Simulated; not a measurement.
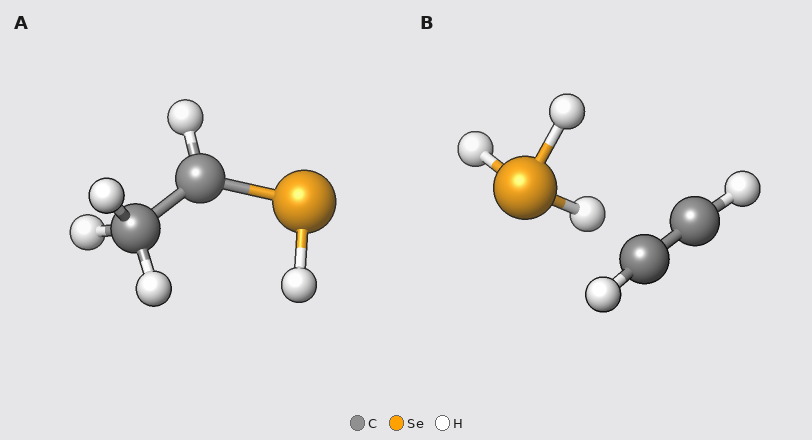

2 stationary structures of one formula. State: charge +1, singlet. Geometries: PBE0-D4/def2-TZVP. Electronic energies: B3LYP-D4/def2-TZVPP, without zero-point energy. No frequency run is at hand to confirm each as a minimum. Each is one conformer, not always the lowest.

Rank them by energy, lowest first.

Answer. A is lowest (Cs); B lies 2.340 eV above it (Cs).

Give E(B) − E(A) in eV at these levels too: PBE0-D4/def2-TZVP; r2SCAN-D4/def2-TZVPP; PBE0-D4/def2-TZVPP; ωB97M-V/def2-TZVPP; PBE-D4/def2-TZVPP; RHF-CCSD(T) (frozen core)/def2-TZVPP; B3LYP-D4/def2-TZVPP.

```csv
level,E(B) − E(A) (eV)
PBE0-D4/def2-TZVP,+2.546
r2SCAN-D4/def2-TZVPP,+2.516
PBE0-D4/def2-TZVPP,+2.545
ωB97M-V/def2-TZVPP,+2.304
PBE-D4/def2-TZVPP,+2.492
RHF-CCSD(T) (frozen core)/def2-TZVPP,+2.236
B3LYP-D4/def2-TZVPP,+2.340
```

Cost: 14 timed runs behind this (inputs of 8 atoms) took 2.5 to 63 s of wall time each (median 5.8 s), on 2 threads of Intel Xeon Platinum 8259CL. The hosts were shared, and the program was a development build.
